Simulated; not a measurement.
Consider Rb2WCl6 (started from the K2PtCl6 type) (Fm-3m).

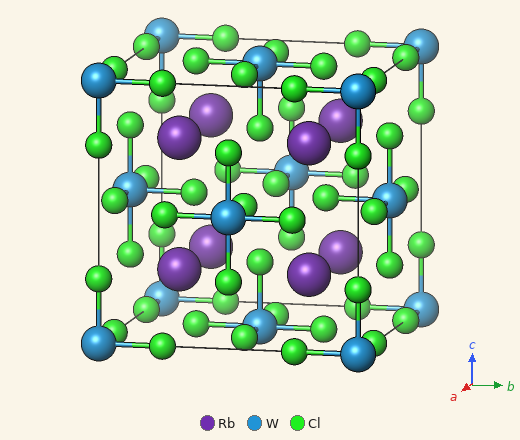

The structure (rubidium purple, tungsten blue, chlorine green). Some periodic images of atoms are drawn too.

The structure was built from a prototype and need not be the compound's stable phase.

```xyz
9
Lattice="4.7675 4.7675 0.0000 0.0000 4.7675 4.7675 4.7675 0.0000 4.7675" Properties=species:S:1:pos:R:3 pbc="T T T"
Rb    2.3838    2.3838    2.3838
Rb    7.1513    7.1513    7.1513
W     0.0000    0.0000    0.0000
Cl    4.7675    2.3426    4.7675
Cl    4.7675    7.1924    4.7675
Cl    2.3426    4.7675    4.7675
Cl    7.1924    4.7675    4.7675
Cl    4.7675    4.7675    2.3426
Cl    4.7675    4.7675    7.1924
```

The structure was relaxed with LDA. The structure type comes from a generator and need not be one that this composition takes. The structure was generated from a model, not taken from a measurement. The runs that relaxed it are not among those shown. The program's search for lower electronic states was switched off, so nothing shows that the state found is the lowest. Spin-orbit coupling is left out unless a run names it. PAW set soft_2, made with PBE.

A constrained-RPA run (non-magnetic LDA; W t2g, bands v1 to c2, 2×2×2 mesh, medium accuracy) builds 3 functions on bands 0.80 eV wide, with 2.0 electrons in the window. The bare on-site interaction is 9.9 eV and the bare J 0.34 eV.

Estimate U, U′ and J.

On the W t2g shell, U = 3.15 eV (32 % of the bare value), U′ = 2.60 eV, J = 0.24 eV.

The parent state is non-magnetic and the interaction static (zero frequency); U depends on the window and the orbitals, so it belongs to this model alone. Spin-orbit coupling, which is strong for atoms this heavy, is left out. Coarse meshes can leave U off its limit, most where the target bands are metallic.

Run time: 24 s on 4 threads of Arm Neoverse V1, shared host (SCF and constrained RPA, LDA, Rb2WCl6, 9 atoms, k-mesh 4×4×4, cutoff 420 eV, screening k-mesh 2×2×2).

[Paths, hosts, dates, memory and timing lines, banners, echoed tables and standing remarks are left out of the program output.]

[Logs are printed without paths, hosts, clocks, repeated set-up lines and the standing remarks that a program may print on its own settings, such as how far it seeks lower states.]

[Runs of the session that timed out or met a known fault of the program may be left out.]

[Hosts, paths, dates, database ids (printed as entryN), source tags and the programs' standing remarks are cut or masked in the printed files.]
